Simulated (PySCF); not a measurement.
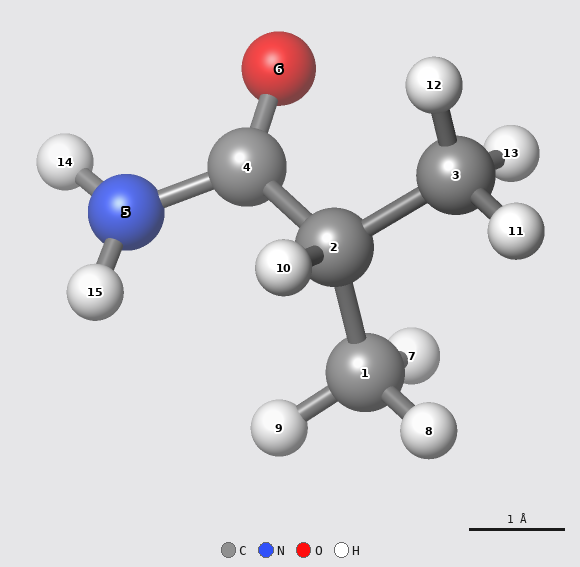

C₄H₉NO, before the relaxation. A ball-and-stick model, seen at a tilt.

The start comes from MMFF94s.

Theory: PBE0-D3(BJ)/def2-SVP geometry optimisation, gas phase (PySCF 2.14.0, density-fitted response routines).

```xyz
15

C    -0.6758   -1.2867    0.0720
C    -0.0709    0.0910   -0.1884
C    -1.1707    1.1222   -0.4267
C     0.8201    0.5034    0.9754
N     1.9813   -0.2036    1.0899
O     0.5561    1.3966    1.7714
H    -1.2687   -1.2904    0.9935
H    -1.3265   -1.5900   -0.7548
H     0.1026   -2.0493    0.1803
H     0.5560    0.0403   -1.0875
H    -1.7770    0.8511   -1.2974
H    -0.7416    2.1134   -0.6099
H    -1.8371    1.2047    0.4391
H     2.6036    0.0376    1.8502
H     2.2486   -0.9403    0.4533
```

Predict the outcome.

The energy falls by 0.69 kcal/mol in 6 geometry steps. Largest force component: 0.72 eV/Å at the start, 0.016 eV/Å at the end. The largest move after the best rigid fit is that of H15, 0.27 Å. By element the largest moves are H 0.27 Å, O 0.26 Å, N 0.10 Å, C 0.06 Å. Some distances before and after: C4–O6 1.225 → 1.214 Å, C2–H10 1.097 → 1.105 Å, C2–C3 1.526 → 1.520 Å, C1–H7 1.096 → 1.101 Å.

The structure at the end:

```xyz
15

C    -0.7167   -1.3016    0.0945
C    -0.0797    0.0629   -0.1797
C    -1.1254    1.1327   -0.4464
C     0.7912    0.4587    1.0114
N     2.0177   -0.1291    1.0427
O     0.4109    1.2129    1.8828
H    -1.3473   -1.2540    0.9959
H    -1.3531   -1.6100   -0.7490
H     0.0396   -2.0850    0.2542
H     0.5776   -0.0329   -1.0633
H    -1.7606    0.8530   -1.3002
H    -0.6594    2.1049   -0.6627
H    -1.7605    1.2670    0.4410
H     2.6217    0.0574    1.8321
H     2.3441   -0.7369    0.3068
```

The end point in the same view:

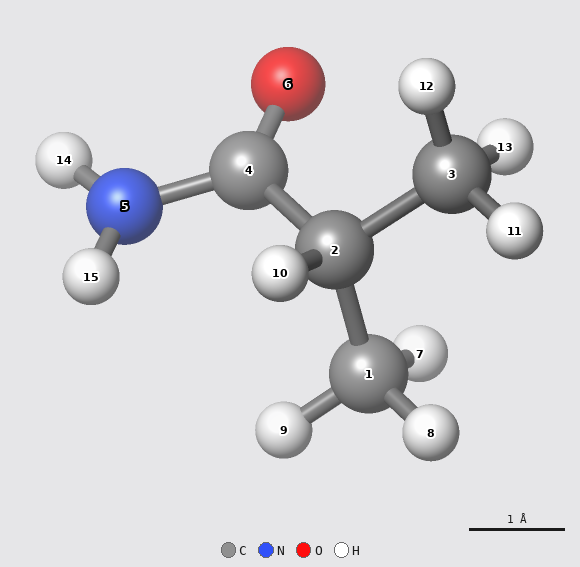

The PBE0-D3(BJ)/def2-SVP geometry optimisation behind this (15 atoms in its input) took 30 s of wall time on one thread (processor not recorded).
